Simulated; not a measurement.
# LiCoH (element-swapped structure): how the settings move a single-point run

How sensitive is a single-point run of LiCoH (element-swapped structure) to its settings? A reference run comes first, then four runs with altered input.

Computed with an electronic-structure code (reference: DFT r2SCAN, plane waves, PAW, scalar-relativistic, no spin polarisation, unless a step's input says otherwise).

### 1 The starting structure

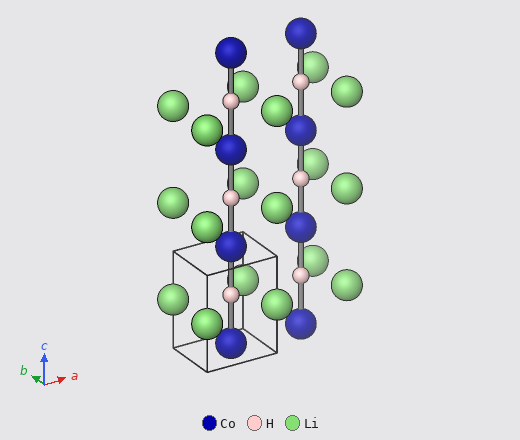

The starting structure, seen slightly off an axis (cobalt blue, hydrogen pink, lithium green). 2×1×3 cells are drawn. Atoms on the faces are drawn again on the opposite ones.

As a file:

```cif
data_structure
_symmetry_space_group_name_H-M 'P-6m2'
_symmetry_Int_Tables_number 187
_cell_length_a 3.6552
_cell_length_b 3.6552
_cell_length_c 3.4432
_cell_angle_alpha 90.000
_cell_angle_beta 90.000
_cell_angle_gamma 120.000
_cell_volume 39.84
loop_
_atom_site_label
_atom_site_type_symbol
_atom_site_symmetry_multiplicity
_atom_site_Wyckoff_symbol
_atom_site_fract_x
_atom_site_fract_y
_atom_site_fract_z
_atom_site_occupancy
Co1 Co 1 a 0.00000 0.00000 0.00000 1
H1 H 1 b 0.00000 0.00000 0.50000 1
Li1 Li 1 f 0.66667 0.33333 0.50000 1
```

### 2 Reference

input.yaml reads:

```yaml
crystal:
  lattice:
    - [1.827596, 3.165487, 0.0]
    - [-1.827596, 3.165487, 0.0]
    - [0.0, 0.0, 3.443157]
  atoms:
    - { symbol: Co, position: [0.6667, 0.6666, 0.0] }
    - { symbol: H, position: [0.6667, 0.6666, 0.5] }
    - { symbol: Li, position: [0.0, 0.0, 0.5] }
  symmetry: { tolerance: 0.0003 }
kpoints:
  mp_grid: { grid: [6, 6, 5], shift: [0, 0, 0] }
magnetization:
  spin_polarized: false
scf:
  occupations: { method: fermi_dirac }
hamiltonian:
  pseudopotentials: { kind: paw }
  xc: r2scan
basis:
  ecutwfc: 500
output:
  forces: true
  stress: true
  eigenvalues: true
```

Launch:

```
dft run input.yaml --threads 1 --pin off --max-ram 2560MiB --backend cpu --events-out ev --progress --plain --runs-dir out
```

Log, shortened:

```text
Warning: the atoms were moved onto the symmetric positions of the space group found under crystal.symmetry.tolerance 3.0e-4 (fractional; no operation is sought that the atoms, as they stand in a round, miss by more than twice it, and no atom is moved by as much as it), and the run uses [...]
Warning: RAYON_NUM_THREADS=1 ignored (pool sized by the plan → 1); use --threads N
[...]
Pseudopotentials: kind: paw
Pseudopotential: Co, paw, valence charge 17, recommended cutoff 500 eV (meta_gga), Co.paw
Pseudopotential: H, paw, valence charge 1, recommended cutoff 500 eV (meta_gga), H.paw
Pseudopotential: Li, paw, valence charge 3, recommended cutoff 500 eV (meta_gga), Li.paw
Functional definition: r2SCAN
[...]
Crystal: 3 atoms, lattice volume = 39.839 Å³
Basis set: ecut = 500 eV, 1009 PW (Γ), exchange–correlation on 108×108×108 points (64 copies of the dense FFT grid, shifted against one another)
Bands: 15, of which v1, the nominal top of the filled ones, is band 11 counted from 1 (10 counted from 0)
Symmetry: 12 space group operations
Space group: P-6m2 (ITA 187), of the structure as read, at distance tolerance 1.0e-3 Å
k-points: 21 of 180 (time reversal used)
[...]
SCF iter   1: F=—  HF=-5350.591665 eV  |F-HF|=—  |Δ(HF+E_count)|=         —  Δρ=3.10e-2  dr2=1.98e-1  dr2_τ=5.67e-2  ethr=1.77e-3  ⟨swp⟩=4.8  Hψ=1454  notcnv=0
[...]
SCF iter   9: F=-5350.664761 eV  HF=-5350.664761 eV  |F-HF|=4.74e-9  |Δ(HF+E_count)|=   3.64e-7  Δρ=6.95e-6  dr2=1.67e-8  dr2_τ=8.74e-10  ethr=4.76e-10  ⟨swp⟩=3.7  Hψ=1254  notcnv=0
[...]
SCF converged after 9 iterations
Free energy (F): -5350.664761 eV
[...]
E sigma→0 (E₀):  -5350.606527 eV
Entropy (-TS):   -0.116469 eV (-38.823 meV/atom)
Fermi energy:    4.554424 eV
[...]
--- Forces (eV/Å), atoms counted from 1 ---
  atom   1  Co    -0.00000000     0.00000000     0.00000000
  atom   2  H     -0.00000000     0.00000000     0.00000000
  atom   3  Li     0.00000000    -0.00000000     0.00000000
[...]
--- Stress (GPa, compression-positive) ---
      -11.034709      -0.000000       0.000000
       -0.000000     -11.034709       0.000000
        0.000000       0.000000     -14.718661
  P = ⅓ Tr σ = -12.2627 GPa (-122.627 kbar)
--- Band table (eV; the first three rows and the last of 21) ---
  k-point 0: bands = ["-92.8278", "-54.9188", "-54.6234", "-54.6234", "-42.5332", "-2.7647", "2.5342", "4.0132", "4.0132", "4.0804", "4.0804", "10.7869", "10.9922", "12.5118", "12.5118"]
[...]
```

It took 4.3 s on 1 thread, shared host; peak memory 0.37 GiB.

### 3 Variant: eigensolver.kind davidson, basis.precision f64

input.yaml: that of step 2 with these lines changed.

```diff
@@ -16,2 +16,3 @@
   occupations: { method: fermi_dirac }
+  eigensolver: { kind: davidson }
 hamiltonian:
@@ -21,2 +22,3 @@
   ecutwfc: 500
+  precision: f64
 output:
@@ -25 +27,5 @@
   eigenvalues: true
+  write_density: true
+  write_potential: true
+  elf: true
+  volumetric_format: npy
```

Launch:

```
dft run input.yaml --threads 1 --pin off --max-ram 2560MiB --backend cpu --events-out ev --progress --plain --runs-dir out
```

Log, shortened:

```text
Warning: the atoms were moved onto the symmetric positions of the space group found under crystal.symmetry.tolerance 3.0e-4 (fractional; no operation is sought that the atoms, as they stand in a round, miss by more than twice it, and no atom is moved by as much as it), and the run uses [...]
Warning: RAYON_NUM_THREADS=1 ignored (pool sized by the plan → 1); use --threads N
[...]
Pseudopotentials: kind: paw
Pseudopotential: Co, paw, valence charge 17, recommended cutoff 500 eV (meta_gga), Co.paw
Pseudopotential: H, paw, valence charge 1, recommended cutoff 500 eV (meta_gga), H.paw
Pseudopotential: Li, paw, valence charge 3, recommended cutoff 500 eV (meta_gga), Li.paw
Functional definition: r2SCAN
[...]
Crystal: 3 atoms, lattice volume = 39.839 Å³
Basis set: ecut = 500 eV, 1009 PW (Γ), exchange–correlation on 108×108×108 points (64 copies of the dense FFT grid, shifted against one another)
Bands: 15, of which v1, the nominal top of the filled ones, is band 11 counted from 1 (10 counted from 0)
Symmetry: 12 space group operations
[...]
k-points: 21 of 180 (time reversal used)
[...]
SCF iter   1: F=—  HF=-5350.591597 eV  |F-HF|=—  |Δ(HF+E_count)|=         —  Δρ=3.08e-2  dr2=1.97e-1  dr2_τ=5.71e-2  ethr=1.77e-3  ⟨swp⟩=9.4  Hψ=1567  notcnv=0
[...]
SCF iter  10: F=-5350.664761 eV  HF=-5350.664761 eV  |F-HF|=3.02e-9  |Δ(HF+E_count)|=   1.09e-8  Δρ=4.20e-6  dr2=2.98e-9  dr2_τ=1.09e-9  ethr=1.15e-9  ⟨swp⟩=3.5  Hψ=642  notcnv=0
[...]
SCF converged after 10 iterations
Free energy (F): -5350.664761 eV
[...]
E sigma→0 (E₀):  -5350.606527 eV
Entropy (-TS):   -0.116468 eV (-38.823 meV/atom)
Fermi energy:    4.554352 eV
[...]
--- Forces (eV/Å), atoms counted from 1 ---
  atom   1  Co     0.00000000     0.00000000     0.00000000
  atom   2  H     -0.00000000    -0.00000000     0.00000000
  atom   3  Li     0.00000000    -0.00000000     0.00000000
[...]
--- Stress (GPa, compression-positive) ---
      -11.034163      -0.000000       0.000000
       -0.000000     -11.034163       0.000000
        0.000000       0.000000     -14.718371
  P = ⅓ Tr σ = -12.2622 GPa (-122.622 kbar)
--- Band table (eV; the first three rows and the last of 21) ---
  k-point 0: bands = ["-92.8280", "-54.9190", "-54.6235", "-54.6235", "-42.5333", "-2.7647", "2.5341", "4.0131", "4.0131", "4.0803", "4.0803", "10.7869", "10.9921", "12.5118", "12.5118"]
[...]
```

Run time: 6.3 s. Hardware: 1 thread, shared host; peak memory 0.37 GiB.

The changed solver and arithmetic precision doesn't alter the result here (within 0.5 meV/atom).

### 4 Variant: lower_state_search full, preconditioner kerker, hubbard.sites [{species: Co, l: d, u_eff: 4.0}], hubbard.double_counting amf

input.yaml: that of step 2 with these lines changed.

```diff
@@ -16,2 +16,4 @@
   occupations: { method: fermi_dirac }
+  lower_state_search: full
+  mixing: { preconditioner: kerker }
 hamiltonian:
@@ -19,2 +21,3 @@
   xc: r2scan
+  hubbard: { sites: [{ species: Co, l: d, u_eff: 4.0 }], double_counting: amf }
 basis:
```

Launch:

```
dft run input.yaml --threads 1 --pin off --max-ram 2560MiB --backend cpu --events-out ev --progress --plain --runs-dir out
```

Log, shortened:

```text
Warning: the atoms were moved onto the symmetric positions of the space group found under crystal.symmetry.tolerance 3.0e-4 (fractional; no operation is sought that the atoms, as they stand in a round, miss by more than twice it, and no atom is moved by as much as it), and the run uses [...]
Warning: RAYON_NUM_THREADS=1 ignored (pool sized by the plan → 1); use --threads N
Co: projections on atomic orbitals take those of the free atom [Ne] 3s2 3p6 3d7 4s2, of charge +0.00 (hamiltonian.pseudopotentials.projection_atoms); the dataset's partial waves leave at most 1.4e-6 of an orbital's norm unspanned inside its sphere
H: projections on atomic orbitals take those of the free atom 1s1, of charge +0.00 (hamiltonian.pseudopotentials.projection_atoms); the dataset's partial waves leave at most 1.2e-11 of an orbital's norm unspanned inside its sphere
[...]
an SCF from the run's close, with 11 of the crystal's symmetry operations given up (92 k-points in place of 21), reached no lower state that the run goes on to. This is no proof of a minimum
SCF converged after 12 iterations
Free energy (F): -5351.813615 eV
[...]
E sigma→0 (E₀):  -5351.792212 eV
Entropy (-TS):   -0.042805 eV (-14.268 meV/atom)
Fermi energy:    4.578100 eV
[...]
DFT+U double counting: amf (around mean field; hamiltonian.hubbard.double_counting)
--- Forces (eV/Å), atoms counted from 1 ---
  atom   1  Co     0.00000000     0.00000000     0.00000000
  atom   2  H      0.00000000     0.00000000     0.00000000
  atom   3  Li    -0.00000000    -0.00000000     0.00000000
[...]
--- Stress (GPa, compression-positive) ---
      -10.867115      -0.000000       0.000000
        0.000000     -10.867115       0.000000
        0.000000       0.000000      -5.533760
  P = ⅓ Tr σ = -9.0893 GPa (-90.893 kbar)
--- Band table (eV; the first three rows and the last of 21) ---
  k-point 0: bands = ["-93.0729", "-55.8264", "-54.5311", "-54.5311", "-42.5629", "-2.6559", "2.6783", "2.6783", "3.8474", "3.8700", "3.8700", "10.7035", "11.4947", "12.5364", "12.5364"]
[...]
Occupation matrices written to <dir>
```

It took 58 s on 1 thread, shared host; peak memory 0.46 GiB.

Changing the search for lower states, mixing and Hubbard U moves the energy by -383.0 meV/atom, and the pressure goes from -12.3 to -9.1 GPa. The U term adds an energy of its own, so the shift says nothing about which run is better. Cost: 12 SCF cycles against 9, 58 s against 4.3 s.

### 5 Variant: mp_grid.shift [0.5, 0.5, 0.5]

input.yaml: that of step 2 with these lines changed.

```diff
@@ -11,3 +11,3 @@
 kpoints:
-  mp_grid: { grid: [6, 6, 5], shift: [0, 0, 0] }
+  mp_grid: { grid: [6, 6, 5], shift: [0.5, 0.5, 0.5] }
 magnetization:
```

Launch:

```
dft run input.yaml --threads 1 --pin off --max-ram 2560MiB --backend cpu --events-out ev --progress --plain --runs-dir out
```

Log, shortened:

```text
Warning: the atoms were moved onto the symmetric positions of the space group found under crystal.symmetry.tolerance 3.0e-4 (fractional; no operation is sought that the atoms, as they stand in a round, miss by more than twice it, and no atom is moved by as much as it), and the run uses [...]
Warning: crystal.symmetry: narrowed to the stabiliser of the k-point mesh — unitary ops 12 → 4; excluded 8 operations that carry a point of the 6×6×5 mesh (shift [0.5, 0.5, 0.5]) off the mesh (the run samples exactly the mesh kpoints.mp_grid names, as under crystal.symmetry.detect: false, [...]
Warning: RAYON_NUM_THREADS=1 ignored (pool sized by the plan → 1); use --threads N
[...]
Pseudopotentials: kind: paw
Pseudopotential: Co, paw, valence charge 17, recommended cutoff 500 eV (meta_gga), Co.paw
Pseudopotential: H, paw, valence charge 1, recommended cutoff 500 eV (meta_gga), H.paw
Pseudopotential: Li, paw, valence charge 3, recommended cutoff 500 eV (meta_gga), Li.paw
Functional definition: r2SCAN
[...]
Crystal: 3 atoms, lattice volume = 39.839 Å³
Basis set: ecut = 500 eV, 1009 PW (Γ), exchange–correlation on 108×108×108 points (64 copies of the dense FFT grid, shifted against one another)
Bands: 15, of which v1, the nominal top of the filled ones, is band 11 counted from 1 (10 counted from 0)
Symmetry: 4 space group operations
k-points: 36 of 180 (time reversal used)
[...]
SCF iter   1: F=—  HF=-5350.609751 eV  |F-HF|=—  |Δ(HF+E_count)|=         —  Δρ=2.70e-2  dr2=1.74e-1  dr2_τ=5.35e-2  ethr=1.77e-3  ⟨swp⟩=4.7  Hψ=2526  notcnv=0
[...]
SCF iter   9: F=-5350.682702 eV  HF=-5350.682702 eV  |F-HF|=6.92e-9  |Δ(HF+E_count)|=   6.61e-8  Δρ=1.36e-5  dr2=2.37e-8  dr2_τ=2.42e-9  ethr=4.76e-10  ⟨swp⟩=4.0  Hψ=2181  notcnv=0
[...]
SCF converged after 9 iterations
Free energy (F): -5350.682702 eV
[...]
E sigma→0 (E₀):  -5350.619882 eV
Entropy (-TS):   -0.125641 eV (-41.880 meV/atom)
Fermi energy:    4.502839 eV
[...]
--- Forces (eV/Å), atoms counted from 1 ---
  atom   1  Co     0.00000000    -0.00138632     0.00000000
  atom   2  H      0.00000000    -0.00036978     0.00000000
  atom   3  Li     0.00000000     0.00175884     0.00000000
[...]
--- Stress (GPa, compression-positive) ---
      -11.408556       0.000000       0.000000
        0.000000     -11.297954       0.000000
        0.000000       0.000000     -14.003897
  P = ⅓ Tr σ = -12.2368 GPa (-122.368 kbar)
--- Band table (eV; the first three rows and the last of 36) ---
  k-point 0: bands = ["-92.8361", "-54.8761", "-54.6587", "-54.6541", "-42.5276", "-2.5561", "2.5858", "3.9687", "3.9831", "4.0417", "4.0835", "9.0804", "11.5059", "12.2810", "13.0535"]
[...]
```

Wall time 6.8 s (1 thread, shared host); peak memory 0.39 GiB.

Changing the k-point mesh moves the energy by -6.0 meV/atom. The energy is not variational in the mesh, so the sign tells nothing. Cost: 6.8 s against 4.3 s.

### 6 Changing settings: ecutwfc 250 eV

input.yaml: that of step 2 with these lines changed.

```diff
@@ -20,3 +20,3 @@
 basis:
-  ecutwfc: 500
+  ecutwfc: "250 eV"
 output:
```

Launch:

```
dft run input.yaml --threads 1 --pin off --max-ram 2560MiB --backend cpu --events-out ev --progress --plain --runs-dir out
```

Log, shortened:

```text
Warning: the atoms were moved onto the symmetric positions of the space group found under crystal.symmetry.tolerance 3.0e-4 (fractional; no operation is sought that the atoms, as they stand in a round, miss by more than twice it, and no atom is moved by as much as it), and the run uses [...]
Warning: basis.ecutwfc = 250 eV is below the records' recommended 500 eV, and the density's cutoff is lower with it unless basis.ecutrho_ratio is high enough to keep the records' density cutoff: compare with a run at a higher cutoff
Warning: RAYON_NUM_THREADS=1 ignored (pool sized by the plan → 1); use --threads N
[...]
Pseudopotentials: kind: paw
Pseudopotential: Co, paw, valence charge 17, recommended cutoff 500 eV (meta_gga), Co.paw
Pseudopotential: H, paw, valence charge 1, recommended cutoff 500 eV (meta_gga), H.paw
Pseudopotential: Li, paw, valence charge 3, recommended cutoff 500 eV (meta_gga), Li.paw
Functional definition: r2SCAN
[...]
Crystal: 3 atoms, lattice volume = 39.839 Å³
Basis set: ecut = 250 eV, 381 PW (Γ), exchange–correlation on 80×80×72 points (64 copies of the dense FFT grid, shifted against one another)
[...]
Symmetry: 12 space group operations
Space group: P-6m2 (ITA 187), of the structure as read, at distance tolerance 1.0e-3 Å
k-points: 21 of 180 (time reversal used)
[...]
SCF iter   1: F=—  HF=-5346.863955 eV  |F-HF|=—  |Δ(HF+E_count)|=         —  Δρ=5.12e-2  dr2=2.70e-1  dr2_τ=3.80e-1  ethr=1.77e-3  ⟨swp⟩=3.1  Hψ=1333  notcnv=0
[...]
SCF iter  10: F=-5346.792980 eV  HF=-5346.792980 eV  |F-HF|=6.61e-9  |Δ(HF+E_count)|=   9.06e-8  Δρ=5.75e-6  dr2=1.04e-8  dr2_τ=1.01e-10  ethr=4.76e-10  ⟨swp⟩=5.0  Hψ=1252  notcnv=0
[...]
SCF converged after 10 iterations
Free energy (F): -5346.792980 eV
[...]
E sigma→0 (E₀):  -5346.732350 eV
Entropy (-TS):   -0.121260 eV (-40.420 meV/atom)
Fermi energy:    4.478460 eV
[...]
--- Forces (eV/Å), atoms counted from 1 ---
  atom   1  Co     0.00000000     0.00000000     0.00000000
  atom   2  H      0.00000000    -0.00000000     0.00000000
  atom   3  Li     0.00000000    -0.00000000     0.00000000
[...]
--- Stress (GPa, compression-positive) ---
      -12.487386      -0.000000       0.000000
       -0.000000     -12.487386       0.000000
        0.000000       0.000000     -14.462914
  P = ⅓ Tr σ = -13.1459 GPa (-131.459 kbar)
--- Band table (eV; the first three rows and the last of 21) ---
  k-point 0: bands = ["-93.1766", "-55.5297", "-55.2075", "-55.2075", "-42.7826", "-2.6857", "2.5102", "3.7926", "3.7926", "3.9399", "3.9399", "10.8042", "10.8488", "12.5148", "12.5148"]
[...]
```

Wall time 2.4 s (1 thread, shared host); peak memory 0.29 GiB.

Changing the cutoff moves the energy by +1.29 eV/atom, and the pressure goes from -12.3 to -13.1 GPa. The lower cutoff gives the higher energy: the smaller basis describes the state less well. The log warns that the cutoff is under what these potentials recommend, so the shift is basis error. Cost: 10 SCF cycles against 9, 2.4 s against 4.3 s. These settings are too coarse to quote as the system's properties.

### 7 Side by side

```
                                                                                                                            run     ending                                          energy change  pressure (GPa)  gap (eV)  force (eV/Å)  cycles   time
                                                                                                                      reference  converged                                                      0           -12.3      0.00          0.00       9  4.3 s
                                                                              1: eigensolver.kind davidson, basis.precision f64  converged                                           0.0 meV/atom           -12.3      0.00          0.00      10  6.3 s
2: lower_state_search full, preconditioner kerker, hubbard.sites [{species: Co, l: d, u_eff: 4.0}], hubbard.double_counting amf  converged  -383.0 meV/atom (U changed: no physical gain or loss)            -9.1      0.00          0.00      12   58 s
                                                                                               3: mp_grid.shift [0.5, 0.5, 0.5]  converged                                          -6.0 meV/atom           -12.2      0.00          0.00       9  6.8 s
                                                                                                              4: ecutwfc 250 eV  converged                                          +1.29 eV/atom           -13.1      0.00          0.00      10  2.4 s
```

Times don't compare one to one where runs were asked for different outputs or read a saved state (see the inputs); cycles may leave out searches for a lower state.

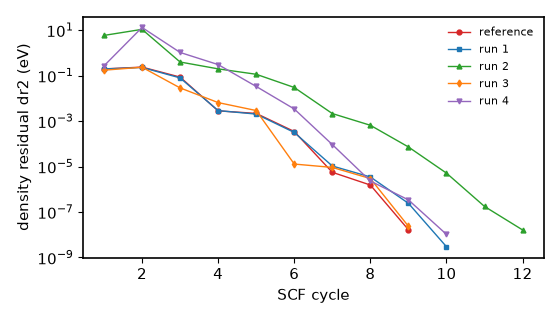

Residual by cycle in the longest SCF loop of each run; runs are numbered as in the table.

What this shows: Of the converged runs whose energies compare with the reference's, «ecutwfc 250 eV» moves the energy most (+1.29 eV/atom). Run 4 ran under the cutoff that the potentials recommend, as the log warns, so basis error is mixed into its values. A changed U is a change of model: its shifts are not errors of convergence. The structure is not at rest: the sound run finds -12 GPa, so these are no properties of the relaxed crystal. The reference has no spin polarisation; with Co present, a magnetic state may lie lower.

The reference has limits of its own: its mesh is coarse for a cell with so small a gap or none; the structure is made up and not relaxed.
